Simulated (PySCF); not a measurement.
CH$_{3}$ClFSi: frequency calculation (part 3 of 3)

CH$_{3}$ClFSi, multiplicity 2, SMILES C[Si](F)Cl; HF/SBKJC, UHF, dispersion D3(0), core potentials sbkjc (PySCF 2.14.0). The geometry was optimised with HF/SBKJC symmetrised.

Geometry of the input (Å):
```
C  -0.1601  2.0618  -0.1062
Si -0.2531  0.2897  0.5740
F  1.2619  -0.0194  1.2921
Cl -0.4105  -1.1225  -1.0907
H  -1.0657  2.3190  -0.6486
H  -0.0154  2.7637  0.7121
H  0.6932  2.1263  -0.7802
```

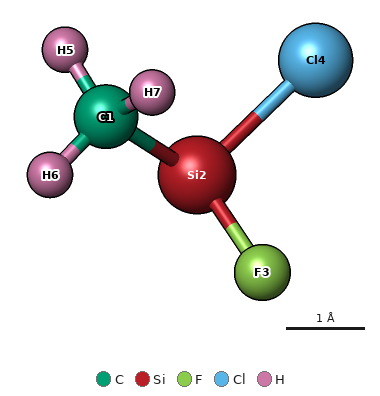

Fig. 1: The structure as given in the input (ball-and-stick view, seen at a tilt; atoms are numbered from 1 in the order of the input).

Output, continued:
```
   2 Si    -0.253085000000   0.289705000000   0.573955000000 AA   -0.478261336236   0.547463106917   1.084617757825 Bohr
   3 F      1.261920000000  -0.019449000000   1.292096000000 AA    2.384683191111  -0.036753283397   2.441707566646 Bohr
   4 Cl    -0.410478000000  -1.122540000000  -1.090745000000 AA   -0.775691000159  -2.121293163869  -2.061209321739 Bohr
   5 H     -1.065700000000   2.319013000000  -0.648636000000 AA   -2.013881130949   4.382299449306  -1.225744394533 Bohr
   6 H     -0.015387000000   2.763714000000   0.712056291772 AA   -0.029077215879   5.222662546626   1.345591376723 Bohr
   7 H      0.693197000000   2.126295000000  -0.780159000000 AA    1.309952480370   4.018115210032  -1.474286843615 Bohr
New geometry
   1 C     -0.160094000000   2.061842000000  -0.106155000000 AA   -0.302533814186   3.896316692125  -0.200603876753 Bohr
   2 Si    -0.253085000000   0.289705000000   0.573955000000 AA   -0.478261336236   0.547463106917   1.084617757825 Bohr
   3 F      1.261920000000  -0.019449000000   1.292096000000 AA    2.384683191111  -0.036753283397   2.441707566646 Bohr
   4 Cl    -0.410478000000  -1.122540000000  -1.090745000000 AA   -0.775691000159  -2.121293163869  -2.061209321739 Bohr
   5 H     -1.065700000000   2.319013000000  -0.648636000000 AA   -2.013881130949   4.382299449306  -1.225744394533 Bohr
   6 H     -0.015387000000   2.763714000000   0.712045708228 AA   -0.029077215879   5.222662546626   1.345571376723 Bohr
   7 H      0.693197000000   2.126295000000  -0.780159000000 AA    1.309952480370   4.018115210032  -1.474286843615 Bohr
New geometry
   1 C     -0.160094000000   2.061842000000  -0.106155000000 AA   -0.302533814186   3.896316692125  -0.200603876753 Bohr
   2 Si    -0.253085000000   0.289705000000   0.573955000000 AA   -0.478261336236   0.547463106917   1.084617757825 Bohr
   3 F      1.261920000000  -0.019449000000   1.292096000000 AA    2.384683191111  -0.036753283397   2.441707566646 Bohr
   4 Cl    -0.410478000000  -1.122540000000  -1.090745000000 AA   -0.775691000159  -2.121293163869  -2.061209321739 Bohr
   5 H     -1.065700000000   2.319013000000  -0.648636000000 AA   -2.013881130949   4.382299449306  -1.225744394533 Bohr
   6 H     -0.015387000000   2.763714000000   0.712051000000 AA   -0.029077215879   5.222662546626   1.345581376723 Bohr
   7 H      0.693202291772   2.126295000000  -0.780159000000 AA    1.309962480370   4.018115210032  -1.474286843615 Bohr
New geometry
   1 C     -0.160094000000   2.061842000000  -0.106155000000 AA   -0.302533814186   3.896316692125  -0.200603876753 Bohr
   2 Si    -0.253085000000   0.289705000000   0.573955000000 AA   -0.478261336236   0.547463106917   1.084617757825 Bohr
   3 F      1.261920000000  -0.019449000000   1.292096000000 AA    2.384683191111  -0.036753283397   2.441707566646 Bohr
   4 Cl    -0.410478000000  -1.122540000000  -1.090745000000 AA   -0.775691000159  -2.121293163869  -2.061209321739 Bohr
   5 H     -1.065700000000   2.319013000000  -0.648636000000 AA   -2.013881130949   4.382299449306  -1.225744394533 Bohr
   6 H     -0.015387000000   2.763714000000   0.712051000000 AA   -0.029077215879   5.222662546626   1.345581376723 Bohr
   7 H      0.693191708228   2.126295000000  -0.780159000000 AA    1.309942480370   4.018115210032  -1.474286843615 Bohr
New geometry
   1 C     -0.160094000000   2.061842000000  -0.106155000000 AA   -0.302533814186   3.896316692125  -0.200603876753 Bohr
   2 Si    -0.253085000000   0.289705000000   0.573955000000 AA   -0.478261336236   0.547463106917   1.084617757825 Bohr
   3 F      1.261920000000  -0.019449000000   1.292096000000 AA    2.384683191111  -0.036753283397   2.441707566646 Bohr
   4 Cl    -0.410478000000  -1.122540000000  -1.090745000000 AA   -0.775691000159  -2.121293163869  -2.061209321739 Bohr
   5 H     -1.065700000000   2.319013000000  -0.648636000000 AA   -2.013881130949   4.382299449306  -1.225744394533 Bohr
   6 H     -0.015387000000   2.763714000000   0.712051000000 AA   -0.029077215879   5.222662546626   1.345581376723 Bohr
   7 H      0.693197000000   2.126300291772  -0.780159000000 AA    1.309952480370   4.018125210032  -1.474286843615 Bohr
New geometry
   1 C     -0.160094000000   2.061842000000  -0.106155000000 AA   -0.302533814186   3.896316692125  -0.200603876753 Bohr
   2 Si    -0.253085000000   0.289705000000   0.573955000000 AA   -0.478261336236   0.547463106917   1.084617757825 Bohr
   3 F      1.261920000000  -0.019449000000   1.292096000000 AA    2.384683191111  -0.036753283397   2.441707566646 Bohr
   4 Cl    -0.410478000000  -1.122540000000  -1.090745000000 AA   -0.775691000159  -2.121293163869  -2.061209321739 Bohr
   5 H     -1.065700000000   2.319013000000  -0.648636000000 AA   -2.013881130949   4.382299449306  -1.225744394533 Bohr
   6 H     -0.015387000000   2.763714000000   0.712051000000 AA   -0.029077215879   5.222662546626   1.345581376723 Bohr
   7 H      0.693197000000   2.126289708228  -0.780159000000 AA    1.309952480370   4.018105210032  -1.474286843615 Bohr
New geometry
   1 C     -0.160094000000   2.061842000000  -0.106155000000 AA   -0.302533814186   3.896316692125  -0.200603876753 Bohr
   2 Si    -0.253085000000   0.289705000000   0.573955000000 AA   -0.478261336236   0.547463106917   1.084617757825 Bohr
   3 F      1.261920000000  -0.019449000000   1.292096000000 AA    2.384683191111  -0.036753283397   2.441707566646 Bohr
   4 Cl    -0.410478000000  -1.122540000000  -1.090745000000 AA   -0.775691000159  -2.121293163869  -2.061209321739 Bohr
   5 H     -1.065700000000   2.319013000000  -0.648636000000 AA   -2.013881130949   4.382299449306  -1.225744394533 Bohr
   6 H     -0.015387000000   2.763714000000   0.712051000000 AA   -0.029077215879   5.222662546626   1.345581376723 Bohr
   7 H      0.693197000000   2.126295000000  -0.780153708228 AA    1.309952480370   4.018115210032  -1.474276843615 Bohr
New geometry
   1 C     -0.160094000000   2.061842000000  -0.106155000000 AA   -0.302533814186   3.896316692125  -0.200603876753 Bohr
   2 Si    -0.253085000000   0.289705000000   0.573955000000 AA   -0.478261336236   0.547463106917   1.084617757825 Bohr
   3 F      1.261920000000  -0.019449000000   1.292096000000 AA    2.384683191111  -0.036753283397   2.441707566646 Bohr
   4 Cl    -0.410478000000  -1.122540000000  -1.090745000000 AA   -0.775691000159  -2.121293163869  -2.061209321739 Bohr
   5 H     -1.065700000000   2.319013000000  -0.648636000000 AA   -2.013881130949   4.382299449306  -1.225744394533 Bohr
   6 H     -0.015387000000   2.763714000000   0.712051000000 AA   -0.029077215879   5.222662546626   1.345581376723 Bohr
   7 H      0.693197000000   2.126295000000  -0.780164291772 AA    1.309952480370   4.018115210032  -1.474296843615 Bohr
Mode                                 0                   1                   2
Irrep
Freq [cm^-1]                      128.6522            179.1964            217.0535
Reduced mass [au]                   1.0381              4.0746             10.0511
Force const [Dyne/A]                0.0101              0.0771              0.2790
Char temp [K]                     185.1019            257.8237            312.2916
Normal mode                   x     y     z       x     y     z       x     y     z
       0   C                 0.01  0.01  0.01   -0.05 -0.10 -0.12    0.06 -0.03  0.06
       1  Si                -0.01  0.00 -0.01    0.03 -0.03  0.05    0.02 -0.05 -0.02
       2   F                -0.02  0.00  0.01    0.03 -0.00  0.08    0.02  0.15  0.08
       3  Cl                 0.02 -0.01 -0.00   -0.02  0.07 -0.03   -0.05 -0.03 -0.05
       4   H                -0.21  0.24  0.48   -0.10 -0.21 -0.09    0.09  0.05  0.05
       5   H                 0.57 -0.08 -0.02   -0.00  0.03 -0.24    0.07 -0.09  0.11
       6   H                -0.32 -0.12 -0.42   -0.11 -0.16 -0.21    0.08 -0.01  0.09
Mode                                 3                   4                   5
Irrep
Freq [cm^-1]                      266.8765            470.9809            690.4035
Reduced mass [au]                   5.0169             14.0266              6.6001
Force const [Dyne/A]                0.2105              1.8332              1.8536
Char temp [K]                     383.9759            677.6367            993.3369
Normal mode                   x     y     z       x     y     z       x     y     z
       0   C                -0.08  0.08  0.00   -0.00 -0.07  0.01    0.00 -0.17  0.07
       1  Si                 0.09  0.04 -0.06    0.02 -0.06 -0.11    0.05  0.10  0.00
       2   F                -0.00 -0.06  0.10   -0.03  0.02 -0.00   -0.07  0.01 -0.03
       3  Cl                -0.03 -0.03 -0.01    0.00  0.07  0.08   -0.00 -0.01 -0.01
       4   H                -0.16 -0.03  0.08   -0.00 -0.02  0.04   -0.03 -0.24  0.09
       5   H                -0.16  0.05  0.05   -0.02 -0.16  0.09   -0.03 -0.12  0.03
       6   H                -0.13  0.28 -0.04   -0.00  0.04  0.03   -0.04 -0.09  0.03
Mode                                 6                   7                   8
Irrep
Freq [cm^-1]                      789.1472            946.2425            947.9980
Reduced mass [au]                  10.2067              1.3450              1.2741
Force const [Dyne/A]                3.7450              0.7096              0.6746
Char temp [K]                    1135.4071           1361.4322           1363.9580
Normal mode                   x     y     z       x     y     z       x     y     z
       0   C                -0.03 -0.07  0.02   -0.12 -0.00 -0.03   -0.03  0.04  0.11
       1  Si                -0.09  0.06 -0.05    0.05  0.01  0.01    0.01 -0.01 -0.04
       2   F                 0.14 -0.03  0.07   -0.03 -0.01 -0.00    0.00  0.00  0.01
       3  Cl                 0.00 -0.00 -0.00   -0.00 -0.00 -0.00   -0.00 -0.00  0.01
       4   H                 0.04  0.07 -0.02    0.18  0.59 -0.22    0.06 -0.20 -0.14
       5   H                 0.03 -0.14  0.06    0.19 -0.20  0.10    0.12  0.52 -0.35
       6   H                 0.02 -0.12  0.08    0.13 -0.37  0.23   -0.05 -0.54  0.01
Mode                                 9                  10                  11
Irrep
Freq [cm^-1]                     1458.6336           1575.8340           1579.0659
Reduced mass [au]                   1.1730              1.0570              1.0552
Force const [Dyne/A]                1.4704              1.5465              1.5501
Char temp [K]                    2098.6490           2267.2743           2271.9243
Normal mode                   x     y     z       x     y     z       x     y     z
       0   C                 0.01  0.10 -0.04   -0.03 -0.02 -0.05    0.05 -0.02 -0.03
       1  Si                 0.00  0.00 -0.00   -0.00 -0.00 -0.00    0.00  0.00 -0.00
       2   F                -0.00  0.00 -0.00    0.00  0.00  0.00   -0.00  0.00  0.00
       3  Cl                -0.00  0.00  0.00    0.00 -0.00 -0.00   -0.00 -0.00 -0.00
       4   H                -0.23 -0.47  0.11   -0.30 -0.07  0.40   -0.13  0.39  0.46
       5   H                -0.01 -0.38  0.36    0.29  0.18 -0.26   -0.65  0.17 -0.05
       6   H                 0.13 -0.51  0.09    0.43  0.15  0.55    0.05 -0.34 -0.03
Mode                                12                  13                  14
Irrep
Freq [cm^-1]                     3215.6615           3319.0655           3337.7016
Reduced mass [au]                   1.0324              1.1009              1.1022
Force const [Dyne/A]                6.2899              7.1457              7.2342
Char temp [K]                    4626.6209           4775.3963           4802.2095
Normal mode                   x     y     z       x     y     z       x     y     z
       0   C                 0.01  0.04 -0.02   -0.05  0.03  0.06    0.07  0.01  0.05
       1  Si                 0.00 -0.00  0.00   -0.00  0.00  0.00    0.00  0.00  0.00
       2   F                -0.00 -0.00 -0.00    0.00 -0.00 -0.00   -0.00  0.00 -0.00
       3  Cl                -0.00  0.00  0.00    0.00 -0.00 -0.00   -0.00 -0.00 -0.00
       4   H                 0.42 -0.10  0.24    0.19 -0.05  0.13   -0.66  0.19 -0.39
       5   H                -0.07 -0.34 -0.42   -0.09 -0.39 -0.46   -0.05 -0.33 -0.37
       6   H                -0.51 -0.02  0.40    0.54  0.05 -0.42   -0.13 -0.01  0.13
temperature 200.0000 [K]
pressure 101325.00 [Pa]
Rotational constants [GHz] 5.99690 3.01835 2.20283
Symmetry number 1
Zero-point energy (ZPE) 0.04356 [Eh]   114378.026 [J/mol]
                           tot       elec      trans        rot        vib
Entropy [J/mol/K]       296.625      5.763    157.574    105.860     27.428
Cv [J/mol/K]             59.651      0.000     12.472     12.472     34.707
Cp [J/mol/K]             67.965      0.000     20.786     12.472     34.707
Internal energy [J/mol]                      2494.338   2494.338 117754.844
Internal energy [Eh]   -49.46047  -49.50722
Enthalpy [J/mol]                             4157.230   2494.338 117754.844
Enthalpy [Eh]          -49.45983
Gibbs free energy [J/mol]                  -27357.487 -18677.705 112269.303
Gibbs free energy [Eh] -49.48243
```

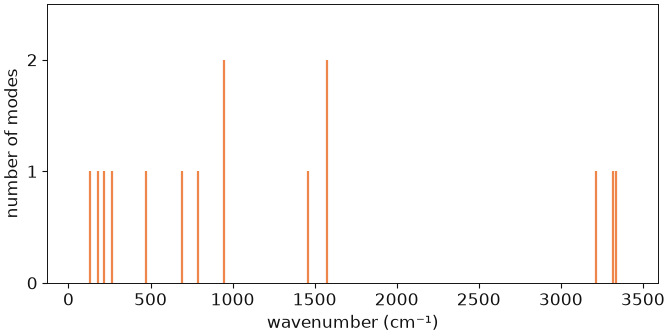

Fig. 2: Harmonic vibrational wavenumbers from the force constants; neighbouring modes closer than 15 cm⁻¹ are counted in one stick. 15 modes from 129 to 3338 cm⁻¹, none imaginary.

Key numbers:

| quantity | value |
| --- | --- |
| outcome | converged |
| total energy | −49.507218 hartree |
| dispersion energy | −0.003256 hartree |
| basis functions | 38 |
| ⟨S²⟩ | 0.754 |
| zero-point energy | 0.043564 hartree |
| dipole moment | 4.40 D |
| wavenumbers, lowest and highest | 129 and 3338 cm⁻¹ |
| wall time | 11 s |
| peak memory | 0.23 GiB |

Remarks:

Also noted for this run: the logged alpha LUMO, the gap or both are in doubt.

Hardware used: one thread of Arm Neoverse V2. The host was shared with other jobs.
